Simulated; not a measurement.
System: the americium ion Am⁸⁹⁺, configuration [He] 2s2 2p2 (high spin). Method: non-relativistic Kohn-Sham, TPSS, spin-polarised, spherical densities, point nucleus; computed with the in-house radial solver.

```
Z 95
configuration [He] 2s2 2p2
relativity non-relativistic
functional tpss,tpss
spin polarised
nucleus point
```

Wanted: the radial spin density.

The curve integrates to 2 unpaired electrons, held by 2p (+2). Its largest value, 36.0 electrons/bohr, lies near r = 0.043 bohr. Regions of the opposite sign are negligible. At the nucleus the spin density is 29.3 bohr⁻³.

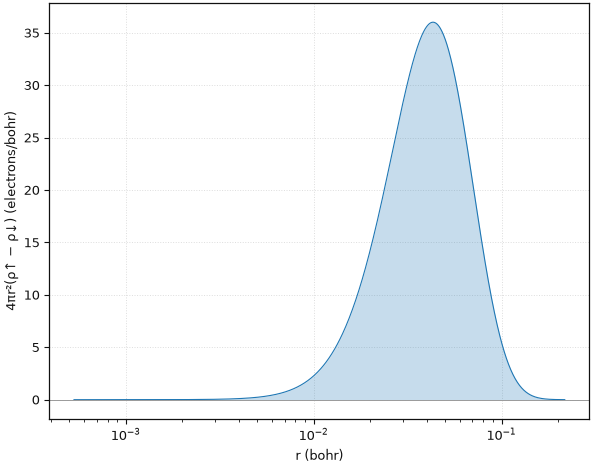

Timing: the run behind this took 0.05 s of wall time on one thread (processor not recorded).
